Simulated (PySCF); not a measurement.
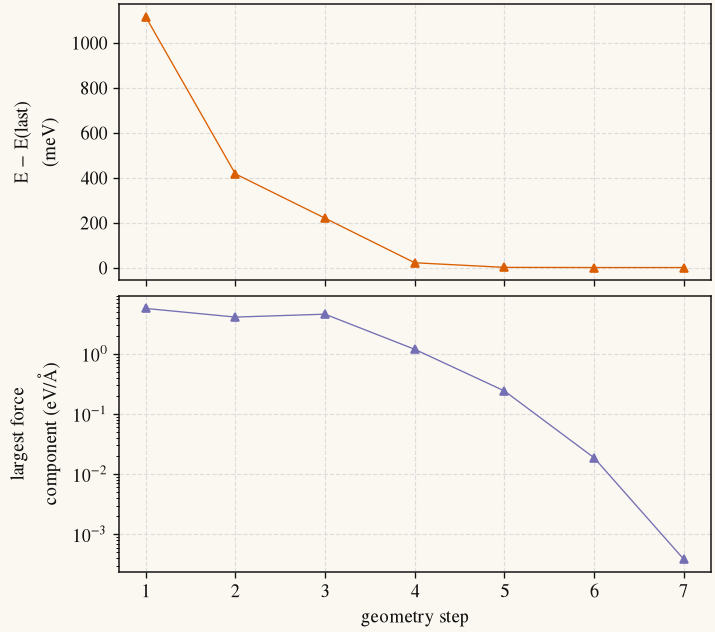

History of a geometry optimisation. The start has point group C2v, which is kept. A held symmetry can leave a saddle point.

CeO2 molecule; RKS-based PBE0, Ce def2-SVP with ECP28, O def2-SVP; non-relativistic Hamiltonian with scalar-relativistic core potentials; density fitting in PySCF.

### How did the optimisation end?

The optimisation met its thresholds at geometry 7, counting the start as the first. The energy fell by about 1100 meV from the first step to the last. The largest force component goes from about 5.7 eV/Å at the start to 4 × 10⁻⁴ eV/Å at the end.

### By which step was nine tenths of the energy gained?

By step 4 of 7.

The PySCF run behind this (3 atoms in its input) took 27 s on 4 threads (processor not recorded).
